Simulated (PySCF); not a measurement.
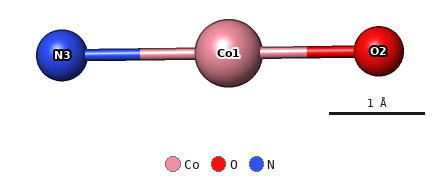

**Figure 1.** The structure as given in the input (ball-and-stick view, seen at a tilt; atoms are numbered from 1 in the order of the input). Sticks mark near contacts. Bond lengths as drawn: Co–N 1.80 Å and Co–O 1.62 Å.

## Frequency calculation of CoON

The run: frequency calculation of CoON, multiplicity 3. Method and program: UKS-based PBE0, Co def2-TZVP, O def2-TZVP, N def2-TZVP; non-relativistic Hamiltonian; density fitting (PySCF 2.14.0).

The input
```python
from pyscf import gto, scf, dft
mol = gto.M(atom='''
Co     0.000000    -0.000000     0.008106
O      0.000000     0.000000    -1.615901
N      0.000000    -0.000000     1.811455''',
    basis={'Co': 'def2-TZVP', 'O': 'def2-TZVP', 'N': 'def2-TZVP'},
    charge=0, spin=2)
mf = dft.UKS(mol, xc='PBE0')
mf.grids.atom_grid = (75, 302)
aux = {'Co': 'def2-universal-JKFIT', 'O': 'def2-universal-JKFIT', 'N': 'def2-universal-JKFIT'}
mf = mf.density_fit(auxbasis=aux)
mf.conv_tol = 1e-09
mf.diis_space = 10
mf.max_cycle = 60
mf.verbose = 4
mf.kernel()
```

The script is an equivalent of the set-up of the self-consistent field. The run itself was carried out by a driver, which started from the orbitals of the step before it where there was one and computed the further properties.

Hardware: 4 threads of Arm Neoverse V2, 24 GiB of memory available, shared host.

Run as:
```bash
OMP_NUM_THREADS=4 python axn.py task.json out
```

Log
```
init E= -1512.2669404269
  alpha nocc = 22  HOMO = -0.286164982363623  LUMO = -0.129173163300786
  beta  nocc = 20  HOMO = -0.311278242843562  LUMO = -0.155957727936564
  HOMO = -0.286164982364  LUMO = -0.155957727937  gap/eV = 3.54312
cycle= 1 E= -1512.26694042698  delta_E= -7.46e-11  |g|= 6.34e-06  |ddm|= 1.01e-05
  alpha nocc = 22  HOMO = -0.28616485663354  LUMO = -0.129171875452462
  beta  nocc = 20  HOMO = -0.311278335597587  LUMO = -0.155956296278837
  HOMO = -0.286164856634  LUMO = -0.155956296279  gap/eV = 3.54316
Extra cycle  E= -1512.2669404269  delta_E= 7.96e-11  |g|= 2.56e-05  |ddm|= 1.37e-05
converged SCF energy = -1512.2669404269  <S^2> = 3.6276114  2S+1 = 3.9383303
```

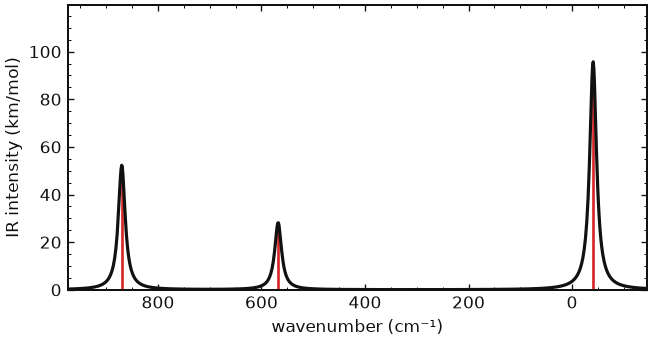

**Figure 2.** Harmonic infrared spectrum, unscaled: sticks (degenerate modes added up, dark ones marked on the axis) with a Lorentzian envelope of 16 cm⁻¹ full width, scaled to the tallest stick; imaginary modes are drawn at negative wavenumbers. 4 modes from 41i to 870 cm⁻¹, 2 imaginary beyond 8i (41i, 41i cm⁻¹): not a minimum. The strongest line is at 41i cm⁻¹ (96 km/mol). All modes, in cm⁻¹ (km/mol): 41i (48), 41i (48), 568 (28), 870 (52).

Summary

| quantity | value |
| --- | --- |
| outcome | converged |
| total energy | −1512.266940 hartree |
| ⟨S²⟩ | 3.628 |
| zero-point energy | 0.003275 hartree |
| dipole moment | 0.39 D |
| wavenumbers, lowest and highest | 41i and 870 cm⁻¹ |
| wall time | 55 s (CPU time 3 min) |
| peak memory | 1 GiB |

Notes

Checks after the run noted: the SCF density has lower symmetry than the nuclear frame; spin contamination. ⟨S²⟩ is 3.63 against 2.00 for a pure state: the solution is spin-contaminated.
